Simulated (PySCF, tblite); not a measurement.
# C4H3NO: geometry, infrared bands, NMR shifts and spin-spin couplings

What infrared bands, NMR shifts and spin-spin couplings should C4H3NO (`C#CC(=O)N=C`) show?

The runs use tblite 0.8.0 and PySCF 2.14.0, with density-fitted response routines of our own; the level of theory stands in each step. All values are computed, except where a source is named. Atoms count from 0, in the outputs and in this text.

## 1. Starting geometry

9 atoms, charge 0, multiplicity 1; geometry from: force field or distance geometry start.

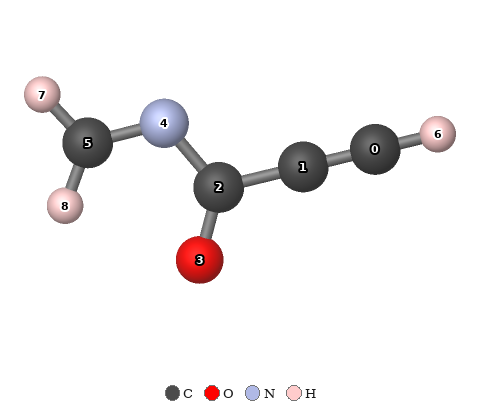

The starting geometry (carbon dark grey, oxygen red, nitrogen light blue, hydrogen pink), atoms numbered.

## 2. Geometry optimisation with GFN2-xTB

Job settings and geometry (Å):

```
{"job": {"kind": "relax", "xc": "GFN2-xTB", "basis": "xTB"}, "charge": 0, "multiplicity": 1}
C      2.198200    -0.141200     1.670400
C      1.327000     0.021400     0.834000
C      0.306100     0.200300    -0.151200
O      0.590200     0.810400    -1.190300
N     -0.942500    -0.315600     0.149300
C     -1.859100    -0.143400    -0.753500
H      2.951200    -0.272000     2.400100
H     -2.860900    -0.531500    -0.564600
H     -1.696600     0.377500    -1.710400
```

Started as:

```sh
OMP_NUM_THREADS=1 python probes_run.py task.json out
```

The driver reads the jobs from task.json and runs them one after another.

What it wrote:

```text
step      E/eV     max force
  0    -461.12938    2.814
  1    -461.12537    4.614
  2    -461.22668    2.250
  3    -461.22951    1.586
  4    -461.26228    0.342
  5    -461.26597    0.268
  6    -461.27277    0.348
  7    -461.27441    0.225
  8    -461.27556    0.115
  9    -461.27658    0.133
 10    -461.27730    0.139
 11    -461.27767    0.075
 12    -461.27798    0.061
 13    -461.27846    0.125
 14    -461.27934    0.219
 15    -461.28065    0.264
 16    -461.28186    0.196
 17    -461.28257    0.080
 18    -461.28304    0.079
 19    -461.28339    0.074
 20    -461.28375    0.078
 21    -461.28409    0.068
 22    -461.28438    0.067
 23    -461.28468    0.068
 24    -461.28502    0.086
 25    -461.28539    0.074
 26    -461.28567    0.037
 27    -461.28583    0.033
 28    -461.28593    0.030
 29    -461.28602    0.026
 30    -461.28608    0.025
 31    -461.28612    0.017
 32    -461.28614    0.012
 33    -461.28615    0.011
 34    -461.28617    0.011
 35    -461.28618    0.016
 36    -461.28620    0.018
 37    -461.28622    0.015
 38    -461.28624    0.016
 39    -461.28627    0.025
 40    -461.28637    0.051
 41    -461.28701    0.162
 42    -461.28525    0.266
 43    -461.29259    0.238
 44    -461.30165    1.363
 45    -461.31289    0.834
 46    -461.31484    1.495
 47    -461.31340    1.432
 48    -461.31601    1.399
 49    -461.31711    1.188
 50    -461.32050    1.135
 51    -461.32619    1.604
 52    -461.32988    0.722
 53    -461.34879    1.347
 54    -461.36542    1.657
 55    -461.39057    1.076
 56    -461.40963    0.734
 57    -461.43014    0.683
 58    -461.43636    0.829
 59    -461.44226    0.795
 60    -461.44888    0.999
 61    -461.45910    0.744
 62    -461.47181    0.277
 63    -461.47737    0.208
 64    -461.48087    0.288
 65    -461.48235    0.438
 66    -461.48357    0.481
 67    -461.48594    0.338
 68    -461.48920    0.211
 69    -461.49246    0.216
 70    -461.49459    0.183
 71    -461.49606    0.182
 72    -461.49740    0.151
 73    -461.49912    0.199
 74    -461.50183    0.230
 75    -461.50471    0.294
 76    -461.50757    0.230
 77    -461.50935    0.117
 78    -461.51019    0.075
 79    -461.51042    0.099
 80    -461.51060    0.138
 81    -461.51072    0.130
 82    -461.51092    0.144
 83    -461.51125    0.114
 84    -461.51172    0.088
 85    -461.51214    0.072
 86    -461.51236    0.045
 87    -461.51242    0.015
 88    -461.51244    0.009
```

Hardware: 1 thread of AMD EPYC 9R45, shared host.

The steps of the relaxation: (not every step is listed) (the energy doesn't fall at every step)

| step | energy from step 0 (eV) | largest force (eV/Å) |
| --- | --- | --- |
| 0 | 0.0000 | 2.8143 |
| 1 | 0.0040 | 4.6138 |
| 2 | -0.0973 | 2.2501 |
| 3 | -0.1001 | 1.5857 |
| 4 | -0.1329 | 0.3424 |
| 5 | -0.1366 | 0.2684 |
| 6 | -0.1434 | 0.3477 |
| 7 | -0.1450 | 0.2252 |
| 8 | -0.1462 | 0.1150 |
| 15 | -0.1513 | 0.2636 |
| 22 | -0.1550 | 0.0672 |
| 29 | -0.1566 | 0.0257 |
| 36 | -0.1568 | 0.0181 |
| 43 | -0.1632 | 0.2384 |
| 50 | -0.1911 | 1.1348 |
| 57 | -0.3008 | 0.6833 |
| 64 | -0.3515 | 0.2879 |
| 71 | -0.3667 | 0.1823 |
| 78 | -0.3808 | 0.0748 |
| 83 | -0.3819 | 0.1141 |
| 84 | -0.3823 | 0.0884 |
| 85 | -0.3828 | 0.0717 |
| 86 | -0.3830 | 0.0453 |
| 87 | -0.3830 | 0.0151 |
| 88 | -0.3831 | 0.0094 |

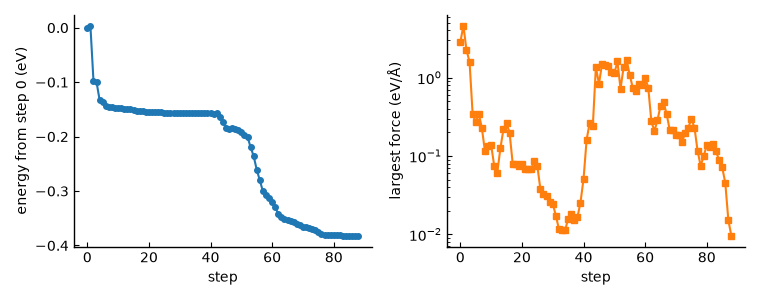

Energy and force, step by step.

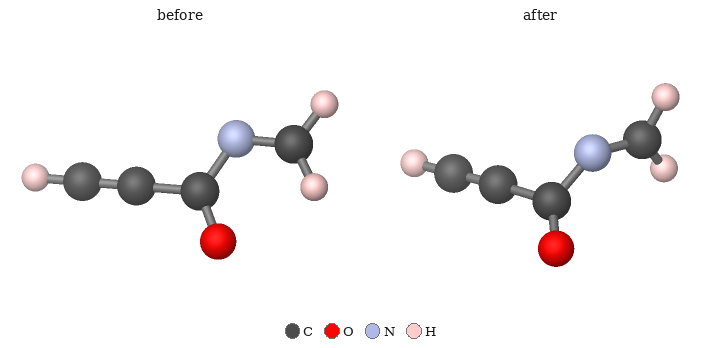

The geometry before (left) and after (right).

Close pairs (by a distance rule), those that changed most:

| bond | before (Å) | after (Å) | change (Å) |
| --- | --- | --- | --- |
| N4–C5 | 1.298 | 1.245 | -0.053 |
| C2–O3 | 1.238 | 1.207 | -0.031 |
| C2–N4 | 1.384 | 1.364 | -0.020 |
| C1–C2 | 1.430 | 1.449 | +0.019 |
| C0–C1 | 1.219 | 1.200 | -0.019 |
| C5–H8 | 1.102 | 1.091 | -0.011 |
| C5–H7 | 1.091 | 1.083 | -0.008 |
| C0–H6 | 1.057 | 1.051 | -0.006 |

The end geometry stands in the next job.

## 3. Infrared spectrum with GFN2-xTB

Job settings and geometry (Å):

```
{"job": {"kind": "ir", "xc": "GFN2-xTB", "basis": "xTB"}, "charge": 0, "multiplicity": 1}
C      1.926369    -0.407667     1.520184
C      1.205902     0.136419     0.730151
C      0.386807     0.783784    -0.274503
O      0.799893     1.602905    -1.059493
N     -0.926131     0.460572    -0.097398
C     -1.724404    -0.328916    -0.634971
H      2.552611    -0.876587     2.221452
H     -2.747672    -0.350225    -0.280135
H     -1.459812    -1.014290    -1.441511
```

What it wrote:

```text
mode    cm-1     km/mol
  1      86.6      5.76
  2     159.2      2.80
  3     178.8      8.90
  4     268.5     11.91
  5     374.4      7.07
  6     521.6      6.84
  7     624.2      1.68
  8     657.2     16.79
  9     677.8      7.15
 10     732.3     50.14
 11     840.7     19.07
 12     985.1     10.84
 13    1105.1     82.19
 14    1133.2    130.58
 15    1425.9      1.72
 16    1718.0    397.81
 17    1819.5    138.28
 18    2243.4     39.31
 19    2934.1     51.48
 20    3033.0     13.46
 21    3376.4      5.05
```

The strongest bands and the atoms that carry them (share of the mass-weighted mode):

| cm⁻¹ | km/mol | atoms |
| --- | --- | --- |
| 732 | 50.1 | C2 45 %, H6 35 % |
| 841 | 19.1 | O3 28 %, N4 22 %, C2 15 % |
| 1105 | 82.2 | C2 50 %, H7 25 %, C5 12 % |
| 1133 | 130.6 | H8 29 %, C2 26 %, N4 16 %, H7 15 % |
| 1718 | 397.8 | C2 58 %, O3 37 % |
| 1820 | 138.3 | N4 51 %, C5 42 % |
| 2243 | 39.3 | C1 58 %, C0 33 % |
| 2934 | 51.5 | H8 93 % |

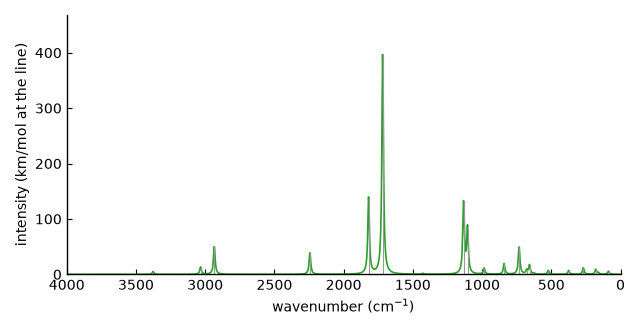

The infrared spectrum from these modes, unscaled. Lines are broadened to a width of 14 cm⁻¹ (Lorentzian).

## 4. NMR shieldings: PBE0/pcSseg-1

Same as in step 3 but for these lines:

```diff
@@ -1,2 +1,2 @@
-{"job": {"kind": "ir", "xc": "GFN2-xTB", "basis": "xTB"}, "charge": 0, "multiplicity": 1}
+{"job": {"kind": "nmr", "xc": "PBE0", "basis": "pcSseg-1"}, "charge": 0, "multiplicity": 1}
 C      1.926369    -0.407667     1.520184
```

Method: GIAO PBE0/pcSseg-1 NMR shielding, non-relativistic, gas phase.

What it wrote:

```text
coarse grid: 8352 points
cycle   1  E = -283.5455956973  dE =  1.134e+00  |g| = 8.326e-01  |ddm| = 2.954e+00
cycle   2  E = -282.9390927613  dE =  6.065e-01  |g| = 1.903e+00  |ddm| = 2.915e+00
cycle   3  E = -283.6727577019  dE = -7.337e-01  |g| = 2.453e-01  |ddm| = 2.298e+00
cycle   4  E = -283.6841264782  dE = -1.137e-02  |g| = 1.227e-01  |ddm| = 2.926e-01
cycle   5  E = -283.6866740652  dE = -2.548e-03  |g| = 4.759e-02  |ddm| = 9.243e-02
cycle   6  E = -283.6871664997  dE = -4.924e-04  |g| = 9.944e-03  |ddm| = 3.871e-02
cycle   7  E = -283.6871830174  dE = -1.652e-05  |g| = 4.975e-03  |ddm| = 9.317e-03
cycle   8  E = -283.6871886159  dE = -5.598e-06  |g| = 1.766e-03  |ddm| = 4.368e-03
final grid: 83152 points
cycle   9  E = -283.7332816609  dE = -1.366e-07  |g| = 1.235e-02  |ddm| = 2.598e-02
cycle  10  E = -283.7331668505  dE =  1.148e-04  |g| = 2.732e-02  |ddm| = 3.222e-02
cycle  11  E = -283.7333109988  dE = -1.441e-04  |g| = 1.735e-03  |ddm| = 2.299e-02
cycle  12  E = -283.7333116085  dE = -6.097e-07  |g| = 5.864e-04  |ddm| = 1.309e-03
cycle  13  E = -283.7333116841  dE = -7.561e-08  |g| = 1.437e-04  |ddm| = 5.205e-04
cycle  14  E = -283.7333116877  dE = -3.567e-09  |g| = 8.116e-05  |ddm| = 1.422e-04
cycle  15  E = -283.7333116892  dE = -1.533e-09  |g| = 2.214e-05  |ddm| = 5.941e-05
cycle  16  E = -283.7333116893  dE = -1.013e-10  |g| = 5.851e-06  |ddm| = 1.885e-05
converged SCF energy = -283.7333116893

GIAO shielding tensors (ppm)
atom      isotropic    diamagn.    paramagn.     s11        s22        s33       span
  0 C       98.738     256.098    -157.360     33.403     45.872    216.939    183.536
  1 C      105.898     261.226    -155.329      3.361     19.750    294.581    291.220
  2 C       26.756     243.899    -217.143    -73.621     64.253     89.635    163.256
  3 O     -175.668     398.931    -574.599   -590.845   -256.193    320.035    910.879
  4 N     -164.964     333.711    -498.676   -435.000   -164.603    104.711    539.711
  5 C       36.360     252.883    -216.523    -40.438      7.636    141.882    182.320
  6 H       29.075      32.772      -3.696     25.055     25.276     36.895     11.840
  7 H       24.355      28.242      -3.887     23.197     24.701     25.167      1.970
  8 H       23.994      29.746      -5.752     22.200     23.392     26.391      4.192
```

It took 6 s on 1 thread of AMD EPYC 9R45, shared host; peak memory 0.52 GiB.

The references, computed at this level on geometries of the same kind, shield at (ppm): 1H TMS 31.72, 13C TMS 186.9, 15N NH3 267.7, 17O H2O 336.1. Their shielding less the atom's gives the shift. The references are single molecules in the gas phase, so shifts against H2O, NH3, PH3, H3PO4 or CFCl3 are not on the usual liquid scales and can be off by tens of ppm.

| atoms | environment | σ (ppm) | δ (ppm) | δ scaled to CDCl3 |
| --- | --- | --- | --- | --- |
| C2 | amide carbonyl carbon | 26.8 | 160.2 | 154.4 |
| C5 | C=N carbon | 36.4 | 150.6 | 145.0 |
| C0 | terminal alkyne carbon | 98.7 | 88.2 | 84.2 |
| C1 | alkyne carbon | 105.9 | 81.0 | 77.2 |
| H8 | hydrogen on a C=N carbon | 23.99 | 7.72 | 7.39 |
| H7 | hydrogen on a C=N carbon | 24.36 | 7.36 | 7.05 |
| H6 | hydrogen on a terminal alkyne carbon | 29.08 | 2.64 | 2.60 |
| O3 | amide-type carbonyl oxygen | -175.7 | 511.7 | – |
| N4 | imine nitrogen | -165.0 | 432.7 | – |

The scaled column applies a straight-line fit of computed shieldings to shifts measured in CDCl3 (root-mean-square error 0.16 ppm for H, 1.9 ppm for C).

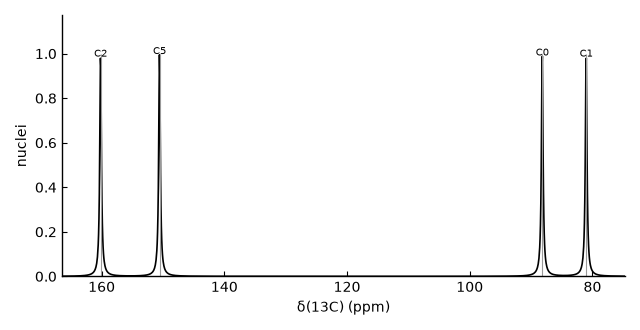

13C lines at the computed shifts, without couplings. Lines are broadened to a width of 0.32 ppm (Lorentzian).

Charges from the same density, by scheme (e):

| atoms | Mulliken | IAO | Hirshfeld | ESP fit |
| --- | --- | --- | --- | --- |
| C0 | -0.20 | -0.17 | -0.07 | -0.25 |
| C1 | 0.16 | -0.07 | -0.05 | -0.22 |
| C2 | 0.40 | 0.43 | 0.18 | 0.83 |
| O3 | -0.36 | -0.42 | -0.25 | -0.51 |
| N4 | -0.40 | -0.21 | -0.10 | -0.47 |
| C5 | 0.07 | -0.07 | 0.05 | 0.16 |

Mulliken charges:

| atom | value (e) |
| --- | --- |
| C0 | -0.20 |
| C1 | 0.16 |
| C2 | 0.40 |
| O3 | -0.36 |
| N4 | -0.40 |
| C5 | 0.07 |
| H6 | 0.07 |
| H7 | 0.14 |
| H8 | 0.12 |

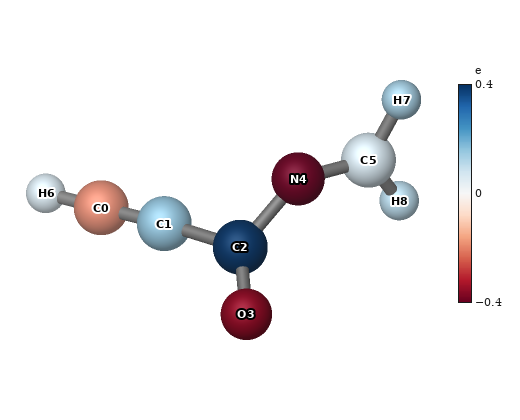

Mulliken charges, as colours on the atoms.

Mayer bond orders: C0–C1 2.48, C1–C2 0.94, C2–O3 1.97, C2–N4 1.06, N4–C5 1.94.

The fields below are evaluated on a grid from the run's orbitals.

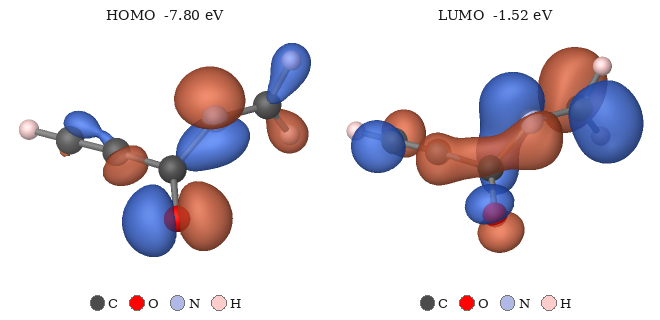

PBE0/pcSseg-1 orbitals near the gap, drawn at the value that encloses 70 % of each; the two colours are the two signs.

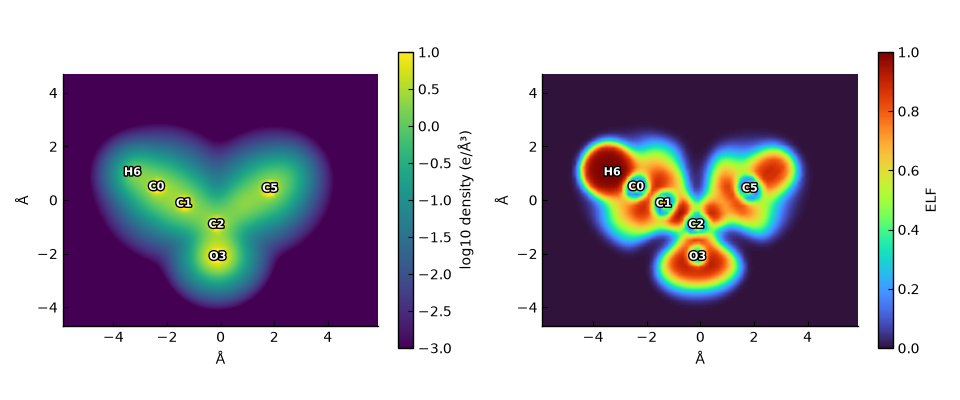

Density (left) and ELF (right) in a plane through or near 6 of the atoms.

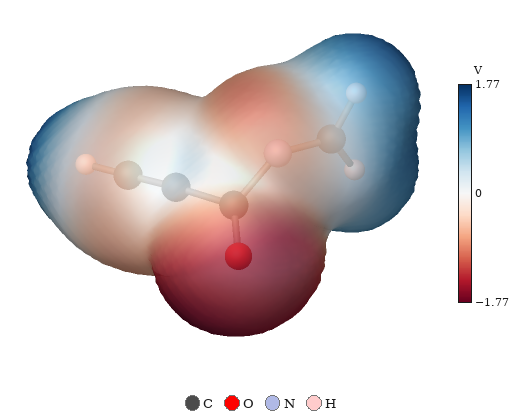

Electrostatic potential on the surface of density 0.002 e/bohr³; red is low, blue high. It runs from -1.74 V near O3 to 1.77 V near H6.

## 5. Spin-spin couplings: B3LYP/pcJ-1

Same as in step 4 but for these lines:

```diff
@@ -1,2 +1,2 @@
-{"job": {"kind": "nmr", "xc": "PBE0", "basis": "pcSseg-1"}, "charge": 0, "multiplicity": 1}
+{"job": {"kind": "j", "xc": "B3LYP", "basis": "pcJ-1"}, "charge": 0, "multiplicity": 1}
 C      1.926369    -0.407667     1.520184
```

With the program's defaults for keys left out, this is: B3LYP/pcJ-1 indirect spin-spin coupling, non-relativistic, gas phase.

What it wrote:

```text
coarse grid: 8352 points
cycle   1  E = -283.8893402206  dE =  1.082e+00  |g| = 9.001e-01  |ddm| = 2.904e+00
cycle   2  E = -282.9414573914  dE =  9.479e-01  |g| = 2.280e+00  |ddm| = 2.849e+00
cycle   3  E = -284.0183432574  dE = -1.077e+00  |g| = 3.445e-01  |ddm| = 2.353e+00
cycle   4  E = -284.0409026921  dE = -2.256e-02  |g| = 1.741e-01  |ddm| = 3.940e-01
cycle   5  E = -284.0456140183  dE = -4.711e-03  |g| = 7.576e-02  |ddm| = 1.286e-01
cycle   6  E = -284.0468333875  dE = -1.219e-03  |g| = 1.665e-02  |ddm| = 5.339e-02
cycle   7  E = -284.0468875187  dE = -5.413e-05  |g| = 4.674e-03  |ddm| = 1.262e-02
cycle   8  E = -284.0468921148  dE = -4.596e-06  |g| = 2.130e-03  |ddm| = 5.471e-03
final grid: 83152 points
cycle   9  E = -284.1059452014  dE = -9.878e-05  |g| = 8.084e-03  |ddm| = 1.792e-02
cycle  10  E = -284.1058820498  dE =  6.315e-05  |g| = 1.909e-02  |ddm| = 1.766e-02
cycle  11  E = -284.1059580600  dE = -7.601e-05  |g| = 1.395e-03  |ddm| = 1.299e-02
cycle  12  E = -284.1059584310  dE = -3.710e-07  |g| = 4.877e-04  |ddm| = 1.180e-03
cycle  13  E = -284.1059584725  dE = -4.147e-08  |g| = 2.650e-04  |ddm| = 5.082e-04
cycle  14  E = -284.1059584880  dE = -1.553e-08  |g| = 4.986e-05  |ddm| = 2.206e-04
cycle  15  E = -284.1059584885  dE = -4.648e-10  |g| = 1.726e-05  |ddm| = 3.930e-05
converged SCF energy = -284.1059584885

Indirect spin-spin couplings (Hz)
  i      j    bonds     total        FC       PSO       DSO        SD
  0 C    1 C    1    208.707   188.690     7.806     0.106    12.104
  0 C    2 C    2     17.558    16.943     0.757    -0.100    -0.043
  0 C    3 O    3     -3.849    -0.974    -1.282     0.058    -1.652
  0 C    4 N    3     -1.572    -1.665     0.144     0.025    -0.077
  0 C    5 C    4      0.308     0.532    -0.118    -0.066    -0.040
  0 C    6 H    1    269.518   270.081    -1.693     0.388     0.741
  0 C    7 H    5      0.242     0.245     0.208    -0.249     0.039
  1 C    2 C    1    115.680   117.013    -2.220     0.322     0.565
  1 C    3 O    2     -4.923    -5.169     0.223     0.034    -0.012
  1 C    4 N    2    -12.194   -12.083    -0.200    -0.019     0.108
  1 C    5 C    3      2.440     2.329     0.139    -0.053     0.024
  1 C    6 H    2     51.247    45.586     5.937    -1.190     0.915
  1 C    7 H    4     -0.320    -0.318     0.305    -0.275    -0.032
  1 C    8 H    4     -1.305    -1.325     0.134    -0.095    -0.019
  2 C    3 O    1     25.530    14.450    13.873    -0.098    -2.695
  2 C    4 N    1    -10.879   -13.896     2.997    -0.130     0.150
  2 C    5 C    2     -0.857    -0.531    -0.352    -0.094     0.121
  2 C    6 H    3      4.558     4.480     0.427    -0.401     0.052
  2 C    7 H    3     15.897    15.813     0.520    -0.528     0.093
  2 C    8 H    3      7.504     7.524     0.059    -0.044    -0.035
  3 O    4 N    2     -0.519     2.256    -3.336    -0.019     0.580
  3 O    5 C    3     -0.703    -0.978    -0.023     0.056     0.241
  3 O    6 H    4      0.453     0.561    -0.243     0.203    -0.068
  3 O    7 H    4     -0.289    -0.227    -0.190     0.238    -0.110
  3 O    8 H    4     -0.557    -0.676     0.027     0.108    -0.016
  4 N    5 C    1    -17.382   -23.049     8.021    -0.061    -2.292
  4 N    6 H    4      0.435     0.337    -0.056     0.112     0.042
  4 N    7 H    2     -8.745   -10.026     1.286     0.206    -0.211
  4 N    8 H    2      5.138     3.885     1.134     0.256    -0.137
  5 C    7 H    1    192.182   191.462    -0.371     0.641     0.451
  5 C    8 H    1    173.007   172.275    -0.433     0.679     0.485
  6 H    8 H    6     -0.245    -0.128     0.664    -0.763    -0.018
  7 H    8 H    2     16.986    16.649     3.619    -3.522     0.240
```

Wall time 12 s (1 thread of AMD EPYC 9R45, shared host); peak memory 0.75 GiB.

A choice of the couplings up to four bonds, sorted by the number of bonds; isotopes 13C, 1H, 15N, 17O:

| pair | bonds | J (Hz) | Fermi contact (Hz) | dihedral (°) |
| --- | --- | --- | --- | --- |
| C0–H6 | 1 | 269.5 | 270.1 | – |
| C0–C1 | 1 | 208.7 | 188.7 | – |
| C5–H7 | 1 | 192.2 | 191.5 | – |
| C5–H8 | 1 | 173.0 | 172.3 | – |
| C1–C2 | 1 | 115.7 | 117.0 | – |
| C2–O3 | 1 | 25.5 | 14.4 | – |
| N4–C5 | 1 | -17.4 | -23.0 | – |
| C2–N4 | 1 | -10.9 | -13.9 | – |
| C1–H6 | 2 | 51.2 | 45.6 | – |
| C0–C2 | 2 | 17.6 | 16.9 | – |
| H7–H8 | 2 | 17.0 | 16.6 | – |
| C1–N4 | 2 | -12.2 | -12.1 | – |
| N4–H7 | 2 | -8.7 | -10.0 | – |
| N4–H8 | 2 | 5.1 | 3.9 | – |
| C1–O3 | 2 | -4.9 | -5.2 | – |
| C2–H7 | 3 | 15.9 | 15.8 | -179 |
| C2–H8 | 3 | 7.5 | 7.5 | 2 |
| C2–H6 | 3 | 4.6 | 4.5 | – |
| C0–O3 | 3 | -3.8 | -1.0 | – |
| C1–C5 | 3 | 2.4 | 2.3 | -101 |
| C0–N4 | 3 | -1.6 | -1.7 | – |
| C1–H8 | 4 | -1.3 | -1.3 | – |

Quadrupole couplings from the field gradients of the same density:

| atom | isotope | eQq/h (MHz) | η |
| --- | --- | --- | --- |
| O3 | 17O | 10.8 | 0.18 |
| N4 | 14N | -4.603 | 0.41 |

Shifts (PBE0/pcSseg-1, unscaled) and these couplings together give the proton spectrum at 500 MHz below.

1H NMR δ 7.72 (d, J = 17.0 Hz, 1H), 7.36 (d, J = 17.0 Hz, 1H), 2.64 (s, 1H).

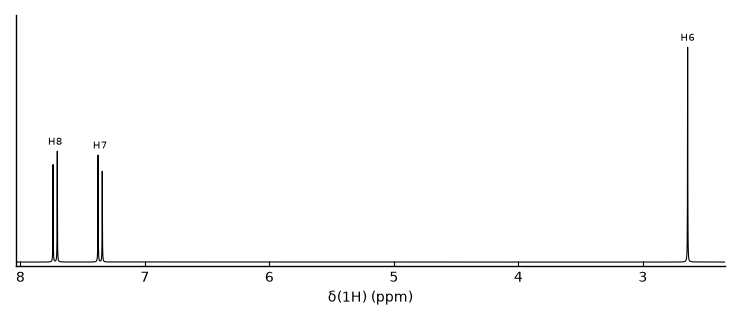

Simulated proton spectrum at 500 MHz, by exact diagonalisation of each spin system; lines 1.2 Hz wide, exchangeable protons uncoupled.

## 6. Summary of results

| quantity | value |
| --- | --- |
| strongest single infrared mode (GFN2-xTB) | 1718 cm⁻¹, 398 km/mol |
| zero-point energy (GFN2-xTB) | 35.6 kcal/mol |
| 13C shifts against TMS (PBE0/pcSseg-1) | 160.2, 150.6, 88.2, 81.0 ppm |
| 1H shifts against TMS (PBE0/pcSseg-1) | 7.72, 7.36, 2.64 ppm |
| 17O shifts against H2O (PBE0/pcSseg-1) | 511.7 ppm |
| 15N shifts against NH3 (PBE0/pcSseg-1) | 432.7 ppm |
| surface potential, least and greatest | -1.74 V and 1.77 V |
| largest coupling of the table (B3LYP/pcJ-1) | 1J(C,H) C0–H6, 269.5 Hz |

**Reading.** The optimisation took 88 steps and gained 0.383 eV; among the close pairs (by a distance rule), N4–C5 changed most, from 1.298 to 1.245 Å. No mode is imaginary among the 21: a minimum at this level. The strongest single mode, at 1718 cm⁻¹, moves mainly C2 and O3. GFN2-xTB is a fitted tight-binding method: band positions and strengths are rough. Its intensities can rank the bands wrongly. C2 (amide carbonyl carbon) lies farthest downfield among carbon, at 160.2 ppm; it is a carbonyl in resonance with an O or N lone pair, the region of acids, esters and amides. At PBE0/pcSseg-1: The widest tensor belongs to O3: span 911 ppm, with a paramagnetic part of -575 ppm. At PBE0/pcSseg-1, counted by nearest atom on the grid, the HOMO lies on O3 46 %; N4 30 %, the LUMO on C5 28 %; N4 24 %. Of the pairs tabulated at B3LYP/pcJ-1, C0–H6 couples most strongly (269.5 Hz; Fermi contact 270.1 Hz).
